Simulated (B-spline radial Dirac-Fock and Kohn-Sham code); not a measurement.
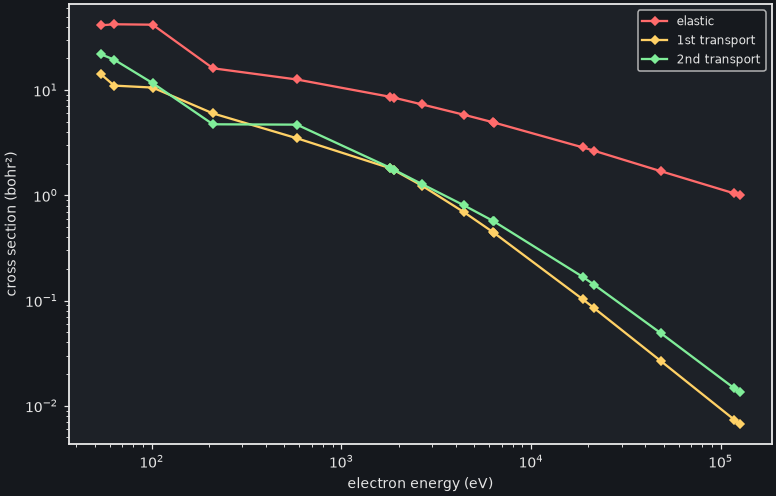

Fig. 1. Integrated elastic and transport cross sections for electrons against energy. The figure is for atomic Cn. Method: Dirac partial waves in the static Dirac–Fock field with Furness–McCarthy exchange, no polarisation or absorption (computed with a B-spline radial code).

What can be read from it?

The elastic and first transport cross sections are 41.2 and 14.2 bohr² at 53.7 eV, 5.82 and 0.691 bohr² at 4.43 keV and 1.01 and 0.00671 bohr² at 126 keV. Their ratio goes from 2.9 through a lowest value of 2.7 at 210 eV and then grows to 150 as the scattering turns forward. The model is rough under about 200 eV.
